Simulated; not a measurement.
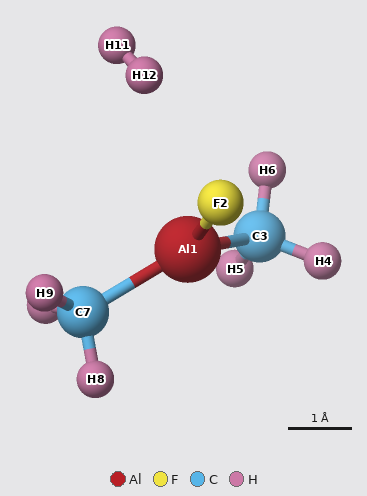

The structure as given in the input (ball-and-stick view, seen at a tilt; atoms are numbered from 1 in the order of the input). Sticks mark near contacts.

C2H8AlF: molecular dynamics (part 1 of 3)

- system: C2H8AlF
- method: RKS B3LYP-D4/6-31G*

It belongs to a series of runs on one base structure; here: dynamics from the highest image of the converged band. Figures and captions count atoms from 1; the log counts them from 0 in places.

### Input file
```yaml
crystal:
  periodic: [false, false, false]
  atoms:
    - { symbol: Al, position_ang: [-0.005436, -0.190185, -0.149501] }
    - { symbol: F, position_ang: [0.006257, -0.179834, 1.522134] }
    - { symbol: C, position_ang: [1.740634, -0.298552, -1.023635] }
    - { symbol: H, position_ang: [2.279682, -1.205208, -0.719413] }
    - { symbol: H, position_ang: [1.665734, -0.305696, -2.117236] }
    - { symbol: H, position_ang: [2.374748, 0.55096, -0.737954] }
    - { symbol: C, position_ang: [-1.752548, -0.119289, -1.026079] }
    - { symbol: H, position_ang: [-2.071574, -1.123796, -1.337056] }
    - { symbol: H, position_ang: [-2.531072, 0.276853, -0.364492] }
    - { symbol: H, position_ang: [-1.72844, 0.498351, -1.932603] }
    - { symbol: H, position_ang: [0.094273, 2.942677, 1.411023] }
    - { symbol: H, position_ang: [0.07354, 2.23662, 1.644513] }
basis:
  gaussian: { orbitals: "6-31G*" }
hamiltonian:
  xc: b3lyp
  dispersion: d4
md:
  timestep: 0.5
  n_steps: 187
  ensemble: nve
  temperature: 300.0
  initial_velocities: maxwell_boltzmann
  seed: 2776
```

Machine: 1 thread of Arm Neoverse V2, 24 GiB of memory available, shared host.

Run as:
```bash
dft run input.yaml --threads 1 --pin off --max-ram 2048MiB --backend cpu --events-out ev --progress --plain --runs-dir out
```

### Log
```
Engine: dft, aarch64-unknown-linux-gnu
Functional definition: B3LYP
  parameter a0 = 0.2
  parameter ax = 0.72
  parameter ac = 0.81
  exchange = (1 - a0 - ax)*slater_x + ax*b88_x + a0*exact_x
  correlation = (1 - ac)*vwn_rpa_c + ac*lyp_c
910 factors; integrals over basis functions are off by at most 4.4e-4 eV
mean field evaluation 1: about -11509.9691 eV, gradient 7.0e1 eV
mean field evaluation 2: about -11503.8713 eV, gradient 8.7e1 eV
mean field evaluation 4: about -11520.4401 eV, gradient 3.1e0 eV
mean field evaluation 8: about -11520.4629 eV, gradient 3.3e-2 eV
mean field -11520.46294687 eV, -423.3692044471 hartree, gradient 9.2e-6 eV, S^2 0.000000; 0 other end points of the search recorded, 0 dependent functions left out
the calculation of the forces begins
reference -11520.46321939 eV, -423.3692144622 hartree; 21, 21 occupied and 59, 59 virtual orbitals, 910 factors
md step     0: t =     0.00 fs  T =   300.0 K  F+E_penalty+E_count = -11520.72791594 eV  E_kin = 0.387780 eV  conserved = -11520.34013595 eV  (24 SCF iters)
these checks for a lower state are left out or cut short: starts, cluster_reference, orbital_swaps, neighbouring_geometries, increment
910 factors; integrals over basis functions are off by at most 4.3e-4 eV
mean field evaluation 16: about -11520.4406 eV, gradient 1.0e0 eV
mean field -11520.44841437 eV, -423.3686703878 hartree, gradient 3.5e-5 eV, S^2 0.000000; 0 other end points of the search recorded, 0 dependent functions left out
the calculation of the forces begins
reference -11520.44868677 eV, -423.3686803982 hartree; 21, 21 occupied and 59, 59 virtual orbitals, 910 factors
md step     1: t =     0.50 fs  T =   288.8 K  F+E_penalty+E_count = -11520.71316324 eV  E_kin = 0.373247 eV  conserved = -11520.33991663 eV  (24 SCF iters, 3 dispersion substeps)
[... from here on the SCF iterations and repeated set-up lines of each step are left out, up to the last step ...]
md step     2: t =     1.00 fs  T =   258.1 K  F+E_penalty+E_count = -11520.67284403 eV  E_kin = 0.333679 eV  conserved = -11520.33916472 eV  (25 SCF iters, 3 dispersion substeps)
md step     3: t =     1.50 fs  T =   217.3 K  F+E_penalty+E_count = -11520.61897590 eV  E_kin = 0.280873 eV  conserved = -11520.33810257 eV  (25 SCF iters, 3 dispersion substeps)
md step     4: t =     2.00 fs  T =   178.8 K  F+E_penalty+E_count = -11520.56821860 eV  E_kin = 0.231082 eV  conserved = -11520.33713701 eV  (25 SCF iters, 3 dispersion substeps)
md step     5: t =     2.50 fs  T =   153.9 K  F+E_penalty+E_count = -11520.53557728 eV  E_kin = 0.198893 eV  conserved = -11520.33668433 eV  (23 SCF iters, 3 dispersion substeps)
md step     6: t =     3.00 fs  T =   147.9 K  F+E_penalty+E_count = -11520.52811769 eV  E_kin = 0.191201 eV  conserved = -11520.33691690 eV  (23 SCF iters, 3 dispersion substeps)
md step     7: t =     3.50 fs  T =   158.4 K  F+E_penalty+E_count = -11520.54236311 eV  E_kin = 0.204709 eV  conserved = -11520.33765401 eV  (22 SCF iters, 3 dispersion substeps)
md step     8: t =     4.00 fs  T =   176.7 K  F+E_penalty+E_count = -11520.56692797 eV  E_kin = 0.228419 eV  conserved = -11520.33850910 eV  (26 SCF iters, 3 dispersion substeps)
md step     9: t =     4.50 fs  T =   192.8 K  F+E_penalty+E_count = -11520.58830435 eV  E_kin = 0.249162 eV  conserved = -11520.33914230 eV  (25 SCF iters, 3 dispersion substeps)
md step    10: t =     5.00 fs  T =   198.6 K  F+E_penalty+E_count = -11520.59615424 eV  E_kin = 0.256757 eV  conserved = -11520.33939678 eV  (25 SCF iters, 3 dispersion substeps)
md step    11: t =     5.50 fs  T =   190.9 K  F+E_penalty+E_count = -11520.58597476 eV  E_kin = 0.246699 eV  conserved = -11520.33927543 eV  (25 SCF iters, 3 dispersion substeps)
md step    12: t =     6.00 fs  T =   170.5 K  F+E_penalty+E_count = -11520.55929150 eV  E_kin = 0.220435 eV  conserved = -11520.33885663 eV  (24 SCF iters, 3 dispersion substeps)
md step    13: t =     6.50 fs  T =   142.6 K  F+E_penalty+E_count = -11520.52252190 eV  E_kin = 0.184277 eV  conserved = -11520.33824513 eV  (24 SCF iters, 3 dispersion substeps)
md step    14: t =     7.00 fs  T =   114.3 K  F+E_penalty+E_count = -11520.48527369 eV  E_kin = 0.147702 eV  conserved = -11520.33757122 eV  (25 SCF iters, 3 dispersion substeps)
md step    15: t =     7.50 fs  T =    93.7 K  F+E_penalty+E_count = -11520.45816275 eV  E_kin = 0.121158 eV  conserved = -11520.33700449 eV  (22 SCF iters, 3 dispersion substeps)
md step    16: t =     8.00 fs  T =    87.7 K  F+E_penalty+E_count = -11520.45005818 eV  E_kin = 0.113328 eV  conserved = -11520.33673063 eV  (22 SCF iters, 3 dispersion substeps)
md step    17: t =     8.50 fs  T =    99.3 K  F+E_penalty+E_count = -11520.46517587 eV  E_kin = 0.128296 eV  conserved = -11520.33687980 eV  (23 SCF iters, 3 dispersion substeps)
md step    18: t =     9.00 fs  T =   126.6 K  F+E_penalty+E_count = -11520.50110608 eV  E_kin = 0.163655 eV  conserved = -11520.33745068 eV  (22 SCF iters, 3 dispersion substeps)
md step    19: t =     9.50 fs  T =   162.9 K  F+E_penalty+E_count = -11520.54889111 eV  E_kin = 0.210600 eV  conserved = -11520.33829073 eV  (25 SCF iters, 3 dispersion substeps)
md step    20: t =    10.00 fs  T =   198.3 K  F+E_penalty+E_count = -11520.59542463 eV  E_kin = 0.256273 eV  conserved = -11520.33915162 eV  (24 SCF iters, 3 dispersion substeps)
md step    21: t =    10.50 fs  T =   222.5 K  F+E_penalty+E_count = -11520.62735159 eV  E_kin = 0.287577 eV  conserved = -11520.33977493 eV  (24 SCF iters, 3 dispersion substeps)
md step    22: t =    11.00 fs  T =   228.4 K  F+E_penalty+E_count = -11520.63515817 eV  E_kin = 0.295198 eV  conserved = -11520.33995998 eV  (24 SCF iters, 3 dispersion substeps)
md step    23: t =    11.50 fs  T =   214.1 K  F+E_penalty+E_count = -11520.61633662 eV  E_kin = 0.276726 eV  conserved = -11520.33961082 eV  (25 SCF iters, 3 dispersion substeps)
md step    24: t =    12.00 fs  T =   184.1 K  F+E_penalty+E_count = -11520.57679644 eV  E_kin = 0.238007 eV  conserved = -11520.33878933 eV  (25 SCF iters, 3 dispersion substeps)
md step    25: t =    12.50 fs  T =   148.5 K  F+E_penalty+E_count = -11520.52970884 eV  E_kin = 0.191950 eV  conserved = -11520.33775865 eV  (26 SCF iters, 3 dispersion substeps)
md step    26: t =    13.00 fs  T =   119.4 K  F+E_penalty+E_count = -11520.49126252 eV  E_kin = 0.154326 eV  conserved = -11520.33693696 eV  (22 SCF iters, 3 dispersion substeps)
md step    27: t =    13.50 fs  T =   106.4 K  F+E_penalty+E_count = -11520.47421920 eV  E_kin = 0.137519 eV  conserved = -11520.33670011 eV  (22 SCF iters, 3 dispersion substeps)
md step    28: t =    14.00 fs  T =   112.3 K  F+E_penalty+E_count = -11520.48226702 eV  E_kin = 0.145129 eV  conserved = -11520.33713805 eV  (21 SCF iters, 3 dispersion substeps)
md step    29: t =    14.50 fs  T =   132.0 K  F+E_penalty+E_count = -11520.50867268 eV  E_kin = 0.170679 eV  conserved = -11520.33799335 eV  (25 SCF iters, 3 dispersion substeps)
md step    30: t =    15.00 fs  T =   155.7 K  F+E_penalty+E_count = -11520.54010046 eV  E_kin = 0.201249 eV  conserved = -11520.33885155 eV  (25 SCF iters, 3 dispersion substeps)
md step    31: t =    15.50 fs  T =   172.9 K  F+E_penalty+E_count = -11520.56288235 eV  E_kin = 0.223488 eV  conserved = -11520.33939414 eV  (25 SCF iters, 3 dispersion substeps)
md step    32: t =    16.00 fs  T =   176.8 K  F+E_penalty+E_count = -11520.56804245 eV  E_kin = 0.228537 eV  conserved = -11520.33950593 eV  (24 SCF iters, 3 dispersion substeps)
md step    33: t =    16.50 fs  T =   165.6 K  F+E_penalty+E_count = -11520.55333631 eV  E_kin = 0.214109 eV  conserved = -11520.33922778 eV  (25 SCF iters, 3 dispersion substeps)
md step    34: t =    17.00 fs  T =   142.5 K  F+E_penalty+E_count = -11520.52282150 eV  E_kin = 0.184152 eV  conserved = -11520.33866930 eV  (25 SCF iters, 3 dispersion substeps)
md step    35: t =    17.50 fs  T =   113.9 K  F+E_penalty+E_count = -11520.48518025 eV  E_kin = 0.147213 eV  conserved = -11520.33796696 eV  (25 SCF iters, 3 dispersion substeps)
md step    36: t =    18.00 fs  T =    88.3 K  F+E_penalty+E_count = -11520.45147157 eV  E_kin = 0.114184 eV  conserved = -11520.33728719 eV  (23 SCF iters, 3 dispersion substeps)
md step    37: t =    18.50 fs  T =    73.9 K  F+E_penalty+E_count = -11520.43239479 eV  E_kin = 0.095574 eV  conserved = -11520.33682067 eV  (22 SCF iters, 3 dispersion substeps)
md step    38: t =    19.00 fs  T =    76.2 K  F+E_penalty+E_count = -11520.43524812 eV  E_kin = 0.098516 eV  conserved = -11520.33673252 eV  (21 SCF iters, 3 dispersion substeps)
md step    39: t =    19.50 fs  T =    96.2 K  F+E_penalty+E_count = -11520.46137466 eV  E_kin = 0.124289 eV  conserved = -11520.33708520 eV  (22 SCF iters, 3 dispersion substeps)
md step    40: t =    20.00 fs  T =   129.5 K  F+E_penalty+E_count = -11520.50523109 eV  E_kin = 0.167436 eV  conserved = -11520.33779523 eV  (23 SCF iters, 3 dispersion substeps)
md step    41: t =    20.50 fs  T =   167.9 K  F+E_penalty+E_count = -11520.55570877 eV  E_kin = 0.217048 eV  conserved = -11520.33866048 eV  (25 SCF iters, 3 dispersion substeps)
md step    42: t =    21.00 fs  T =   201.0 K  F+E_penalty+E_count = -11520.59930498 eV  E_kin = 0.259870 eV  conserved = -11520.33943462 eV  (24 SCF iters, 3 dispersion substeps)
md step    43: t =    21.50 fs  T =   219.8 K  F+E_penalty+E_count = -11520.62403804 eV  E_kin = 0.284147 eV  conserved = -11520.33989144 eV  (24 SCF iters, 3 dispersion substeps)
md step    44: t =    22.00 fs  T =   219.1 K  F+E_penalty+E_count = -11520.62304597 eV  E_kin = 0.283176 eV  conserved = -11520.33987040 eV  (25 SCF iters, 3 dispersion substeps)
md step    45: t =    22.50 fs  T =   199.4 K  F+E_penalty+E_count = -11520.59709024 eV  E_kin = 0.257768 eV  conserved = -11520.33932254 eV  (25 SCF iters, 3 dispersion substeps)
md step    46: t =    23.00 fs  T =   167.7 K  F+E_penalty+E_count = -11520.55517420 eV  E_kin = 0.216797 eV  conserved = -11520.33837718 eV  (25 SCF iters, 3 dispersion substeps)
md step    47: t =    23.50 fs  T =   135.3 K  F+E_penalty+E_count = -11520.51231209 eV  E_kin = 0.174937 eV  conserved = -11520.33737470 eV  (25 SCF iters, 3 dispersion substeps)
md step    48: t =    24.00 fs  T =   114.0 K  F+E_penalty+E_count = -11520.48415306 eV  E_kin = 0.147394 eV  conserved = -11520.33675918 eV  (22 SCF iters, 3 dispersion substeps)
md step    49: t =    24.50 fs  T =   110.9 K  F+E_penalty+E_count = -11520.48022946 eV  E_kin = 0.143405 eV  conserved = -11520.33682443 eV  (22 SCF iters, 3 dispersion substeps)
md step    50: t =    25.00 fs  T =   125.4 K  F+E_penalty+E_count = -11520.49957348 eV  E_kin = 0.162067 eV  conserved = -11520.33750661 eV  (23 SCF iters, 3 dispersion substeps)
md step    51: t =    25.50 fs  T =   149.5 K  F+E_penalty+E_count = -11520.53165016 eV  E_kin = 0.193214 eV  conserved = -11520.33843619 eV  (25 SCF iters, 3 dispersion substeps)
md step    52: t =    26.00 fs  T =   172.3 K  F+E_penalty+E_count = -11520.56186426 eV  E_kin = 0.222666 eV  conserved = -11520.33919872 eV  (24 SCF iters, 3 dispersion substeps)
md step    53: t =    26.50 fs  T =   184.4 K  F+E_penalty+E_count = -11520.57790633 eV  E_kin = 0.238353 eV  conserved = -11520.33955300 eV  (25 SCF iters, 3 dispersion substeps)
md step    54: t =    27.00 fs  T =   181.2 K  F+E_penalty+E_count = -11520.57367029 eV  E_kin = 0.234204 eV  conserved = -11520.33946655 eV  (24 SCF iters, 3 dispersion substeps)
md step    55: t =    27.50 fs  T =   163.2 K  F+E_penalty+E_count = -11520.55002039 eV  E_kin = 0.210987 eV  conserved = -11520.33903349 eV  (24 SCF iters, 3 dispersion substeps)
md step    56: t =    28.00 fs  T =   135.5 K  F+E_penalty+E_count = -11520.51347739 eV  E_kin = 0.175085 eV  conserved = -11520.33839259 eV  (25 SCF iters, 3 dispersion substeps)
md step    57: t =    28.50 fs  T =   105.5 K  F+E_penalty+E_count = -11520.47402786 eV  E_kin = 0.136330 eV  conserved = -11520.33769742 eV  (24 SCF iters, 3 dispersion substeps)
md step    58: t =    29.00 fs  T =    81.6 K  F+E_penalty+E_count = -11520.44260447 eV  E_kin = 0.105491 eV  conserved = -11520.33711353 eV  (23 SCF iters, 3 dispersion substeps)
md step    59: t =    29.50 fs  T =    70.8 K  F+E_penalty+E_count = -11520.42838346 eV  E_kin = 0.091581 eV  conserved = -11520.33680294 eV  (22 SCF iters, 3 dispersion substeps)
md step    60: t =    30.00 fs  T =    76.8 K  F+E_penalty+E_count = -11520.43621191 eV  E_kin = 0.099335 eV  conserved = -11520.33687704 eV  (23 SCF iters, 3 dispersion substeps)
md step    61: t =    30.50 fs  T =    98.7 K  F+E_penalty+E_count = -11520.46489162 eV  E_kin = 0.127549 eV  conserved = -11520.33734239 eV  (23 SCF iters, 3 dispersion substeps)
md step    62: t =    31.00 fs  T =   130.8 K  F+E_penalty+E_count = -11520.50711818 eV  E_kin = 0.169037 eV  conserved = -11520.33808153 eV  (25 SCF iters, 3 dispersion substeps)
md step    63: t =    31.50 fs  T =   164.4 K  F+E_penalty+E_count = -11520.55134296 eV  E_kin = 0.212456 eV  conserved = -11520.33888740 eV  (24 SCF iters, 3 dispersion substeps)
md step    64: t =    32.00 fs  T =   189.9 K  F+E_penalty+E_count = -11520.58504097 eV  E_kin = 0.245514 eV  conserved = -11520.33952661 eV  (25 SCF iters, 3 dispersion substeps)
md step    65: t =    32.50 fs  T =   200.1 K  F+E_penalty+E_count = -11520.59841350 eV  E_kin = 0.258616 eV  conserved = -11520.33979776 eV  (25 SCF iters, 3 dispersion substeps)
md step    66: t =    33.00 fs  T =   191.9 K  F+E_penalty+E_count = -11520.58757161 eV  E_kin = 0.247992 eV  conserved = -11520.33957960 eV  (25 SCF iters, 3 dispersion substeps)
md step    67: t =    33.50 fs  T =   168.2 K  F+E_penalty+E_count = -11520.55636556 eV  E_kin = 0.217478 eV  conserved = -11520.33888776 eV  (24 SCF iters, 3 dispersion substeps)
md step    68: t =    34.00 fs  T =   137.7 K  F+E_penalty+E_count = -11520.51597466 eV  E_kin = 0.178047 eV  conserved = -11520.33792726 eV  (26 SCF iters, 3 dispersion substeps)
md step    69: t =    34.50 fs  T =   111.8 K  F+E_penalty+E_count = -11520.48154695 eV  E_kin = 0.144471 eV  conserved = -11520.33707642 eV  (24 SCF iters, 3 dispersion substeps)
md step    70: t =    35.00 fs  T =   100.3 K  F+E_penalty+E_count = -11520.46631496 eV  E_kin = 0.129585 eV  conserved = -11520.33673017 eV  (23 SCF iters, 3 dispersion substeps)
md step    71: t =    35.50 fs  T =   107.2 K  F+E_penalty+E_count = -11520.47563992 eV  E_kin = 0.138584 eV  conserved = -11520.33705584 eV  (22 SCF iters, 3 dispersion substeps)
md step    72: t =    36.00 fs  T =   128.9 K  F+E_penalty+E_count = -11520.50452040 eV  E_kin = 0.166648 eV  conserved = -11520.33787256 eV  (23 SCF iters, 3 dispersion substeps)
md step    73: t =    36.50 fs  T =   155.9 K  F+E_penalty+E_count = -11520.54028159 eV  E_kin = 0.201501 eV  conserved = -11520.33878011 eV  (24 SCF iters, 3 dispersion substeps)
md step    74: t =    37.00 fs  T =   177.3 K  F+E_penalty+E_count = -11520.56860248 eV  E_kin = 0.229190 eV  conserved = -11520.33941273 eV  (25 SCF iters, 3 dispersion substeps)
md step    75: t =    37.50 fs  T =   185.4 K  F+E_penalty+E_count = -11520.57919680 eV  E_kin = 0.239600 eV  conserved = -11520.33959682 eV  (24 SCF iters, 3 dispersion substeps)
md step    76: t =    38.00 fs  T =   177.4 K  F+E_penalty+E_count = -11520.56870761 eV  E_kin = 0.229360 eV  conserved = -11520.33934746 eV  (25 SCF iters, 3 dispersion substeps)
md step    77: t =    38.50 fs  T =   156.2 K  F+E_penalty+E_count = -11520.54068375 eV  E_kin = 0.201895 eV  conserved = -11520.33878832 eV  (24 SCF iters, 3 dispersion substeps)
md step    78: t =    39.00 fs  T =   128.1 K  F+E_penalty+E_count = -11520.50372910 eV  E_kin = 0.165643 eV  conserved = -11520.33808644 eV  (24 SCF iters, 3 dispersion substeps)
md step    79: t =    39.50 fs  T =   101.7 K  F+E_penalty+E_count = -11520.46883379 eV  E_kin = 0.131411 eV  conserved = -11520.33742274 eV  (25 SCF iters, 3 dispersion substeps)
md step    80: t =    40.00 fs  T =    84.7 K  F+E_penalty+E_count = -11520.44643584 eV  E_kin = 0.109464 eV  conserved = -11520.33697224 eV  (23 SCF iters, 3 dispersion substeps)
md step    81: t =    40.50 fs  T =    82.6 K  F+E_penalty+E_count = -11520.44361120 eV  E_kin = 0.106743 eV  conserved = -11520.33686775 eV  (22 SCF iters, 3 dispersion substeps)
```

The B3LYP-D4/6-31G* dynamics run behind this (12 atoms in its input) took 9.8 min of wall time on one thread of Arm Neoverse V2. The machine was shared, so the time is rough. The program was a development build.
